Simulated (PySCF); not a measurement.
# C2H5AlO3 (SMILES C[C][O][Al]([OH])[OH]): what the fields show

```xyz
11

C     1.2111    1.4453    0.6276
C     1.7977    0.5040   -0.3690
O    -0.0112    1.1429    0.8995
Al   -1.0700   -0.1598    0.3315
O    -2.1275    0.2657   -0.9129
O    -1.0915   -1.5399    1.3027
H     1.0816   -0.3032   -0.7070
H     2.1341    1.0696   -1.2540
H     2.6954    0.0250    0.0558
H    -2.8945   -0.1936   -1.2533
H    -1.6923   -2.2845    1.2893
```

Geometry: PBE0-D3(BJ)/def2-SVP.

The calculation used PBE0/pcSseg-2, SCF density, gas phase, non-relativistic (PySCF).

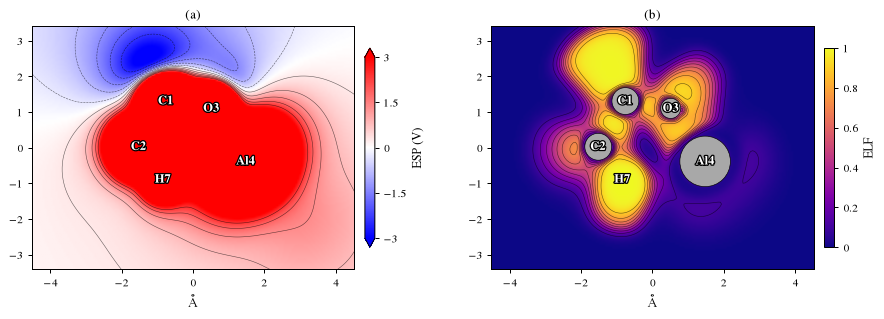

Figure 1. (a) molecular electrostatic potential; (b) electron localisation function on the plane of atoms C1, O3 and Al4. Grey discs cover the atomic cores in the ELF map.

### Interpret the plot.

- The plane passes through C, O, Al and H nuclei.
- C–O (1.29 Å): the ELF peaks at about 0.90 between the atoms: a polar covalent bond.
- C–C (1.49 Å): the ELF peaks at about 0.95 between the atoms, as expected for localised, covalent bonding.
- Al–O (1.77 Å): the ELF peaks at about 0.90 in the valence shell of O, 0.6 Å from its nucleus, and is about 0.55 at the midpoint.
- C–H (1.13 Å): the ELF climbs to about 1 towards the hydrogen, as it does in any bond to H: a covalent bond by its length.
- The ELF also peaks beside O3 and C1, away from the bonds: lone-pair regions.
- In this plane, outside the dense part of the molecule, the potential is most negative (−3.3 V) near C1.

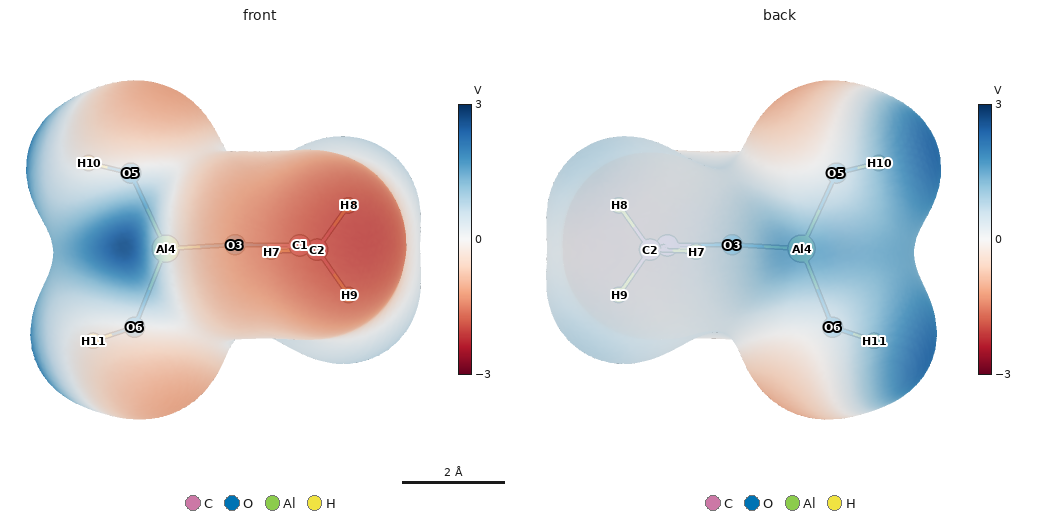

Figure 2. The electrostatic potential painted on the density surface at 0.001 e/bohr³, seen from the front and from behind; the colour scale runs from red (negative) to blue (positive).

### Describe the electrostatic potential map.

The most negative region (about −2.0 V) lies over C1, the most positive (about +2.3 V) over Al4, H10 and H11.

### How polar is the molecule by this calculation?

Its dipole moment is 5.02 D.

The PBE0/pcSseg-2 NMR shielding run behind this (11 atoms in its input) took 49 s (wall time) on one thread of Arm Neoverse V1, with a peak memory of 1.1 GiB. The host was shared, so the time is rough.
